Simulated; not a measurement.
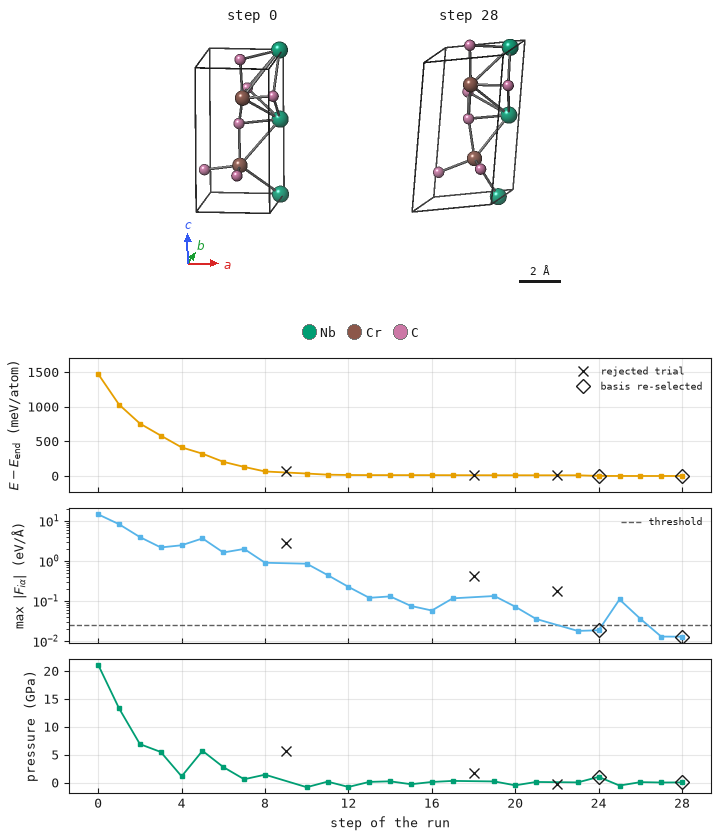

First and last geometry of a relaxation of crystalline NbCrC₃ (a generated structure, set up in P1) (coarse preliminary run), with the history of the run. A ball-and-stick model of the cell of the calculation, seen slightly off an axis.

These are results of an electronic-structure code, DFT PBE, scalar-relativistic, plane waves, PAW, not measurements.

The input:
```yaml
crystal:
  lattice:
    - [0.0534343882, 3.6968937925, 0.0221418848]
    - [-0.0673949705, 0.0221418848, 3.7593932364]
    - [7.4705686656, 0.1068687764, -0.134789941]
  atoms:
    - { symbol: Nb, position: [-0.0415882584, -0.0345636833, 0.0013538272] }
    - { symbol: Nb, position: [-0.0418211241, -0.0233712458, 0.5201739804] }
    - { symbol: Cr, position: [0.5044312155, 0.4819777847, 0.2625218649] }
    - { symbol: Cr, position: [0.5444363511, 0.4938592326, 0.7279127973] }
    - { symbol: C, position: [0.5043682751, 0.5482449656, -0.0127551328] }
    - { symbol: C, position: [0.4752006137, 0.5893636589, 0.5384845372] }
    - { symbol: C, position: [0.0131017545, 0.523482414, 0.2222327717] }
    - { symbol: C, position: [-0.0374708446, 0.4859784092, 0.7462103897] }
    - { symbol: C, position: [0.5526329474, 0.0280425506, 0.2525125091] }
    - { symbol: C, position: [0.5267090698, -0.0930140864, 0.7413524554] }
basis:
  ecutwfc: 420
kpoints:
  mp_grid: { grid: [6, 6, 4] }
hamiltonian:
  xc: pbe
scf:
  occupations: { method: gaussian, width: 0.2 }
  lower_state_search: "off"
output:
  forces: true
  stress: true
  eigenvalues: true
relax:
  adjacent_minimum: "off"
  f_tol: 0.025
  max_steps: 60
  cell: { stress_tol: 0.25 }
```

Run as
```bash
dft run input.yaml --threads 1 --pin off --max-ram 2560MiB --backend cpu --events-out ev --progress --plain --runs-dir out
```

### Did the run converge, and what did it change?

It converged. Over 23 accepted moves (28 points after the start) the energy falls by 1473 meV per atom. The largest force component goes from 15 to 0.013 eV/Å. The pressure goes from 21.10 to 0.05 GPa. The line search rejected the trial steps at points 9, 18, 22 of the run, counted from 0. The SCF was repeated twice at an unchanged geometry on a basis and grid sized afresh for the cell, which shifted the energy by 9.0 meV per atom at most. The atom that moves furthest relative to the cell is C9 (1.06 Å roughly along +a). Largest moves by element: C 1.06 Å, Nb 0.64 Å, Cr 0.48 Å. The volume changes by −3.0 %, with a 3.697 → 3.957 Å (+7.0 %), b 3.760 → 3.425 Å (−8.9 %), c 7.473 → 7.877 Å (+5.4 %), α 92.1° → 94.9°, β 88.4° → 78.6°, γ 89.3° → 76.3°. Near-neighbour distances that change, for instance: Nb1–C9 2.936 → 4.860 Å, C8–C10 2.996 → 1.452 Å, C7–C9 2.534 → 1.414 Å, C5–C7 2.495 → 1.462 Å. New near contacts form: C5–C7 (2.49 → 1.46 Å), C6–C10 (1.91 → 1.47 Å), C7–C9 (2.53 → 1.41 Å), C8–C10 (3.00 → 1.45 Å). Among the angles between lasting bonds that change: Nb1–C9–Nb2 104.0° → 166.1°, Cr4–C10–Cr4 172.6° → 116.8°, Nb2–C10–Cr4 83.5° → 128.9°. The space group stays P1 (No. 1). The run took 5.6 min on 1 thread of AMD EPYC 9R45 96-Core Processor (Zen 5), on a shared host, peak memory 0.62 GiB.

```
step  E − E(0), meV/atom  largest force component, eV/Å  pressure, GPa  volume, Å³/atom                      note
   0                0.00                        14.5284          21.10           10.377                          
   1             -441.44                         8.2524          13.31           10.350                          
   2             -715.03                         3.9398           6.91           10.486                          
   3             -888.95                         2.1727           5.50           10.405                          
   4            -1059.30                         2.4604           1.13           10.345                          
   5            -1150.65                         3.6522           5.71           10.222                          
   6            -1267.99                         1.6259           2.79           10.233                          
   7            -1341.59                         1.9937           0.61           10.269                          
   8            -1407.35                         0.9007           1.43           10.116                          
   9            -1393.74                         2.7439           5.66            9.979                  rejected
  10            -1437.21                         0.8528          -0.81           10.129                          
  11            -1453.71                         0.4439           0.19           10.052                          
  12            -1458.35                         0.2250          -0.77           10.047                          
  13            -1459.89                         0.1200           0.14           10.011                          
  14            -1460.06                         0.1302           0.24           10.019                          
  15            -1460.29                         0.0751          -0.28           10.035                          
  16            -1460.55                         0.0578           0.13           10.015                          
  17            -1461.21                         0.1164           0.32           10.007                          
  18            -1455.15                         0.4207           1.66            9.978                  rejected
  19            -1462.03                         0.1332           0.22           10.021                          
  20            -1462.36                         0.0721          -0.48           10.043                          
  21            -1462.54                         0.0356           0.13           10.019                          
  22            -1462.35                         0.1806          -0.22           10.028                  rejected
  23            -1462.59                         0.0179           0.05           10.022                          
  24            -1471.64                         0.0186           1.04           10.022  same geometry, new basis
  25            -1472.24                         0.1093          -0.51           10.095                          
  26            -1472.52                         0.0359           0.09           10.064                          
  27            -1472.54                         0.0129           0.03           10.069                          
  28            -1472.69                         0.0128           0.05           10.069  same geometry, new basis
```
